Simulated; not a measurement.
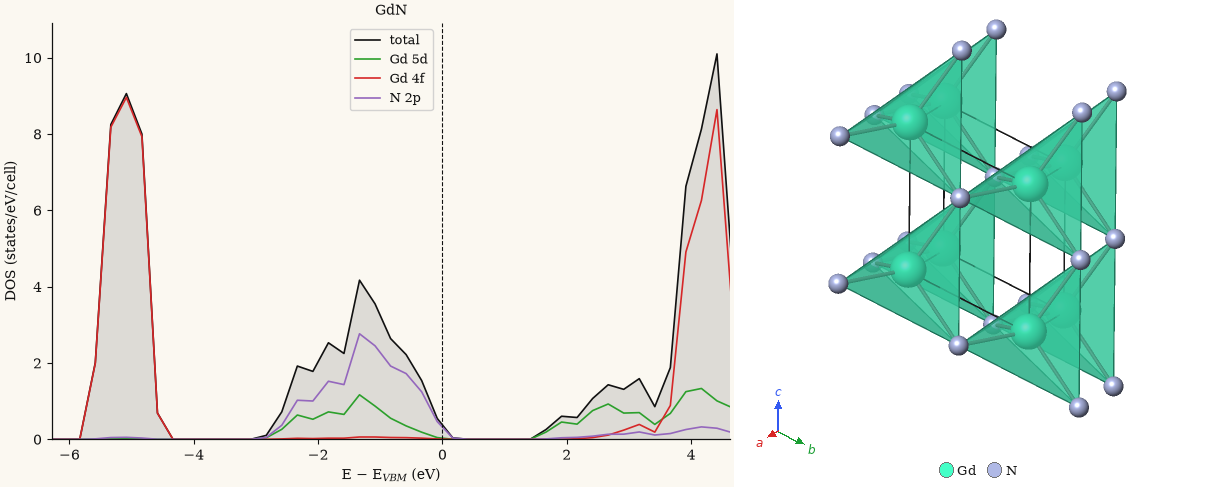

Density of states, beside the structure. Energies are counted from the top of the valence band. The partial curves are projected on Löwdin-orthogonalised atomic shells.

The input:

```
crystal:
  lattice:
    - [0.102106, 2.784957, 2.667291]
    - [2.863614, 0.10697, 2.662427]
    - [2.83479, 2.751269, 0.135794]
  atoms:
    - { symbol: Gd, position: [0.016948, 0.997437, 0.997112], spin: 7, spin_axis: [-0.79369, -0.58561, -0.16468] }
    - { symbol: "N", position: [0.251015, 0.225823, 0.256266] }
kpoints:
  mp_grid: { grid: [6, 6, 6], shift: [0.0, 0.5, 0.0] }
magnetization:
  noncollinear: true
  spin_orbit: true
scf:
  occupations: { method: gaussian, width: 0.0257 }
  lower_state_search: "off"
  max_iter: 200
hamiltonian:
  pseudopotentials: { kind: paw_fr }
  xc: pbe
  hubbard:
    projectors: all-electron-ortho-atomic
    sites: [{ species: Gd, l: f, u_eff: 4.14 }]
basis:
  ecutwfc: 420
  fft_grid_basis: typed
output:
  forces: true
  stress: true
  eigenvalues: true
  bader: true
  populations: true
  elf: true
  write_potential: true
  volumetric_format: npy
  dos:
    e_range: [-12, 8]
    de: 0.05
    projected: { site_lists: { Gd: [Gd], "N": ["N"] } }
    method: { smearing: { sigma: 0.1, scheme: gaussian } }
checkpoint:
  read: saved_state
```

Question: Is there a gap at the Fermi level, and how wide?

Answer: There is a gap; over the k points computed it is 1.63 eV.

Question: What is the character of the states on either side of the gap?

Answer: By projected weight, the top eV of the valence band is N 2p (80 %) and Gd 5d (15 %); the bottom eV of the conduction band is Gd 5d (75 %). The gap is of charge-transfer type, from anion p to metal d states.

The run is magnetic, with a net spin moment of 6.9 μB a cell, so time reversal doesn't pair the spinor levels. The structure was built from a prototype or by substitution, so it need not be a known phase. The atoms aren't at rest in this cell (largest force 0.5 eV/Å), so the relaxed material can differ.

Timing: the run behind this (2 atoms in its input) took 4 min of wall time on 2 threads (processor not recorded). The program was a development build.
